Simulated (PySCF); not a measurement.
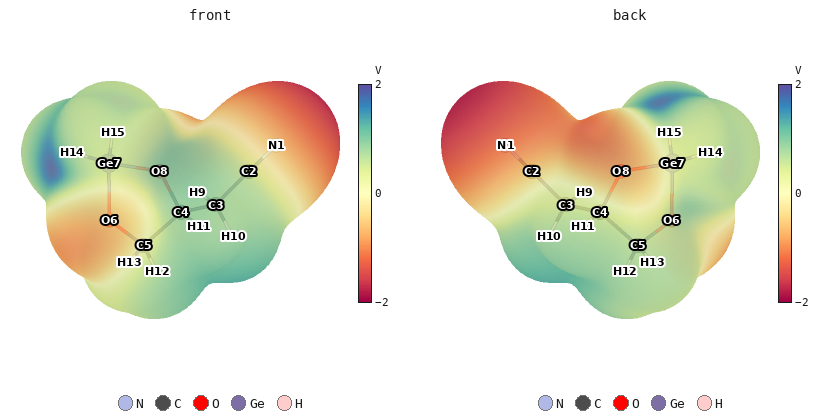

The picture shows: C4H7GeNO2. The molecular electrostatic potential painted on the density surface at 0.001 e/bohr³, seen from the front and from behind; the colour scale runs from red (negative) to blue (positive).

Geometry: GFN2-xTB.

Theory: PySCF, CAM-B3LYP/def2-SVPD, SCF density, gas phase.

```yaml
atoms:
  - { symbol: N, position_ang: [-3.1615, 0.2422, 1.3046] }
  - { symbol: C, position_ang: [-2.3423, 0.4210, 0.5287] }
  - { symbol: C, position_ang: [-1.3122, 0.6306, -0.4556] }
  - { symbol: C, position_ang: [-0.3745, -0.5856, -0.5305] }
  - { symbol: C, position_ang: [0.7771, -0.3130, -1.5190] }
  - { symbol: O, position_ang: [1.8048, 0.3692, -0.8334] }
  - { symbol: Ge, position_ang: [1.7576, -0.0249, 0.9033] }
  - { symbol: O, position_ang: [0.1971, -0.8528, 0.7268] }
  - { symbol: H, position_ang: [-0.7221, 1.5090, -0.1702] }
  - { symbol: H, position_ang: [-1.7799, 0.8022, -1.4286] }
  - { symbol: H, position_ang: [-0.9412, -1.4728, -0.8339] }
  - { symbol: H, position_ang: [0.4531, 0.3108, -2.3553] }
  - { symbol: H, position_ang: [1.1549, -1.2642, -1.9069] }
  - { symbol: H, position_ang: [2.7759, -1.0273, 1.3642] }
  - { symbol: H, position_ang: [1.7089, 1.2635, 1.6780] }
```

### Describe the electrostatic potential map.

The most negative region (about −1.8 V, or −42 kcal/mol for a unit charge) lies over N1, the most positive (about +1.7 V, or +39 kcal/mol for a unit charge) over Ge7. N1 is a likely acceptor of a hydrogen bond.

### How polar is the molecule by this calculation?

Its dipole moment is 4.09 D.

Timing: the TDDFT CAM-B3LYP/def2-SVPD run behind this (15 atoms in its input) took 2.6 min of wall time on one thread of Arm Neoverse N1, with a peak memory of 1.1 GiB. The host was shared with other jobs.
